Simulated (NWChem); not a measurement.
**Single-point calculation of BHF2**

System: BHF2.
Method: HF/6-31G*, RHF (NWChem 7.3.0).

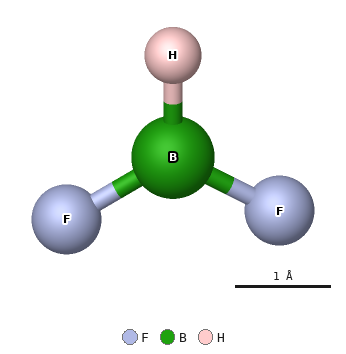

*The structure as given in the input (ball-and-stick view, seen at a tilt).*

Bond lengths as drawn: B–F 1.31 Å and B–H 1.19 Å.

Summary

```csv
quantity,value
outcome,converged
total energy,−224.258616 hartree
basis functions,44
hardware,"1 thread of Intel Xeon (Sapphire Rapids), 16 GiB of memory available, shared host"
wall time,2 s
peak memory,0.094 GiB
```

Input file
```
echo
START mymol
TITLE "BF2H"
memory total 2200 mb

GEOMETRY units atomic noautosym nocenter noautoz
  F  -3.69927117  7.95843040 -2.89948238
  B  -2.65844781 10.11436224 -3.55340321
  F  -4.14284658 12.07565229 -3.88179982
  H  -0.43216147 10.28566591 -3.84024474
END

BASIS "ao basis" spherical bse
  * library 6-31G*
END

SCF
  thresh 1e-08
  maxiter 80
  print low
END

TASK scf
```

Command:
```bash
nwchem mymol.nw > mymol.out
```

What the program printed
```
============================== echo of input deck ==============================
echo
START mymol
TITLE "BF2H"
memory total 2200 mb

GEOMETRY units atomic noautosym nocenter noautoz
  F  -3.69927117  7.95843040 -2.89948238
  B  -2.65844781 10.11436224 -3.55340321
  F  -4.14284658 12.07565229 -3.88179982
  H  -0.43216147 10.28566591 -3.84024474
END

BASIS "ao basis" spherical bse
  * library 6-31G*
END

SCF
  thresh 1e-08
  maxiter 80
  print low
END

TASK scf
================================================================================

             Northwest Computational Chemistry Package (NWChem) 7.3.0
             --------------------------------------------------------

           Job information
           ---------------

    nwchem branch   = 7.3.0
    use scalapack   = T
    input           = mymol.nw
    prefix          = mymol.
    data base       = ./mymol.db
    status          = startup
    nproc           =        1

           Memory information
           ------------------

    heap     =     72089598 doubles =      550.0 Mbytes
    stack    =     72089595 doubles =      550.0 Mbytes
    global   =    144179200 doubles =     1100.0 Mbytes (distinct from heap & stack)
    total    =    288358393 doubles =     2200.0 Mbytes
    verify   = yes
    hardfail = no

           Directory information
           ---------------------

  0 permanent = .
  0 scratch   = .

                                NWChem Input Module
                                -------------------

                                       BF2H
                                       ----

                             Geometry "geometry" -> ""
                             -------------------------

 Output coordinates in a.u. (scale by  1.000000000 to convert to a.u.)

  No.       Tag          Charge          X              Y              Z
 ---- ---------------- ---------- -------------- -------------- --------------
    1 F                    9.0000    -3.69927117     7.95843040    -2.89948238
    2 B                    5.0000    -2.65844781    10.11436224    -3.55340321
    3 F                    9.0000    -4.14284658    12.07565229    -3.88179982
    4 H                    1.0000    -0.43216147    10.28566591    -3.84024474

      Atomic Mass
      -----------

      F                 18.998400
      B                 11.009310
      H                  1.007825

 Effective nuclear repulsion energy (a.u.)      61.8885753710

            Nuclear Dipole moment (a.u.)
            ----------------------------
        X                 Y               Z
 ---------------- ---------------- ----------------
   -84.3034602700   241.1642213200   -82.6388005900

            XYZ format geometry
            -------------------
     4
 geometry
 F                    -1.95757014     4.21142031    -1.53434011
 B                    -1.40679010     5.35229039    -1.88038014
 F                    -2.19230016     6.39016046    -2.05416015
 H                    -0.22869002     5.44294039    -2.03217015

 ==============================================================================
                                internuclear distances
 ------------------------------------------------------------------------------
       center one      |      center two      | atomic units |       a.u.
 ------------------------------------------------------------------------------
    2 B                |   1 F                |     2.48173  |     2.48173
    3 F                |   2 B                |     2.48152  |     2.48152
    4 H                |   2 B                |     2.25122  |     2.25122
 ------------------------------------------------------------------------------
                         number of included internuclear distances:          3
 ==============================================================================

 ==============================================================================
                                 internuclear angles
 ------------------------------------------------------------------------------
        center 1       |       center 2       |       center 3       |  degrees
 ------------------------------------------------------------------------------
    1 F                |   2 B                |   3 F                |   118.07
    1 F                |   2 B                |   4 H                |   120.96
    3 F                |   2 B                |   4 H                |   120.97
 ------------------------------------------------------------------------------
                            number of included internuclear angles:          3
 ==============================================================================

 Summary of "ao basis" -> "" (spherical)
 ------------------------------------------------------------------------------
       Tag                 Description            Shells   Functions and Types
 ---------------- ------------------------------  ------  ---------------------
 *                           6-31G*                   on all atoms

                      Basis "ao basis" -> "ao basis" (spherical)
                      -----
  [basis functions not shown]

 Summary of "ao basis" -> "ao basis" (spherical)
 ------------------------------------------------------------------------------
       Tag                 Description            Shells   Functions and Types
 ---------------- ------------------------------  ------  ---------------------
 F                           6-31G*                  6       14   3s2p1d
 B                           6-31G*                  6       14   3s2p1d
 H                           6-31G*                  2        2   2s

                                 NWChem SCF Module
                                 -----------------

                                       BF2H

  ao basis        = "ao basis"
  functions       =    44
  atoms           =     4
  closed shells   =    12
  open shells     =     0
  charge          =   0.00
  wavefunction    = RHF
  input vectors   = atomic
  output vectors  = ./mymol.movecs
  use symmetry    = F
  symmetry adapt  = F

 Forming initial guess at       0.0s

 Starting SCF solution at       0.1s

       Final RHF  results
       ------------------

         Total SCF energy =   -224.258616243670
      One-electron energy =   -435.294823883456
      Two-electron energy =    149.147632268780
 Nuclear repulsion energy =     61.888575371005

        Time for solution =      1.3s

 Task  times  cpu:        1.4s     wall:        1.4s
 Total times  cpu:        1.4s     wall:        1.4s
```
